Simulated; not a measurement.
# Density of states of a random alloy of the wurtzite AlN-BN line, x = 0.2778

Random alloy of the wurtzite AlN-BN line, x = 0.2778, where x is the fraction of B on Al sites. The cell has 72 atoms, relaxed with the functional used here. Calculated with the PBE functional (a plane-wave cutoff of 420 eV and 2 × 2 × 2 k-points). The curves show what each element contributes.

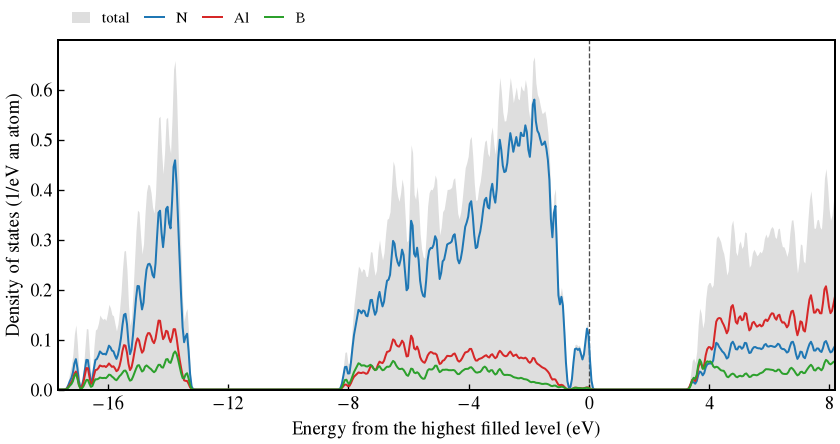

Filled and empty levels are 3.4 eV apart. The uppermost 1.5 eV of filled states are almost all N p. The coloured curves come from projections on atomic orbitals, which miss part of the empty states. PBE as a rule gives too small a gap. The finest spikes come from the small number of k-points. This cell is one sample of the disorder; single levels at the edges of the gap, and with them its width, differ from sample to sample.

The run (SCF and DOS, PBE, Al13B5N18, 72 atoms, k-mesh 2×2×2, cutoff 420 eV) took 52 s on 4 threads of Arm Neoverse V1, shared host.
